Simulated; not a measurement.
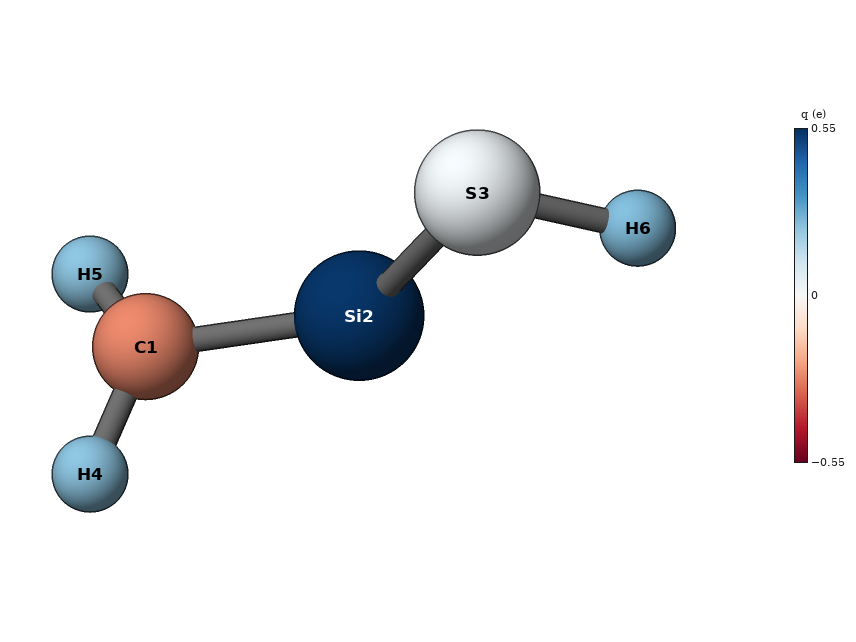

Atoms are coloured by their Mulliken charges. The species has charge +1 and is a spin singlet. The geometry was computed by an optimisation with PBE0-D4/def2-TZVP. No frequency run is at hand to confirm it as a minimum. Properties computed with RKS PBE0-D4/def2-TZVP.

> Which atom carries the highest charge (most positive or least negative)?

Si2 (0.53 e).

> And the lowest?

C1 (−0.27 e).

Give the Mulliken charges atom by atom.

```tsv
atom	value (e)
C1	−0.27
Si2	0.53
S3	0.03
H4	0.23
H5	0.23
H6	0.24
```

Mulliken values depend strongly on the basis set and can even reverse the polarity of a bond.

Timing: the PBE0-D4/def2-TZVP run behind this (6 atoms in its input) took 9.5 s of wall time on 2 threads of Intel Xeon Platinum 8488C. The host was shared with other jobs. The program was a development build.
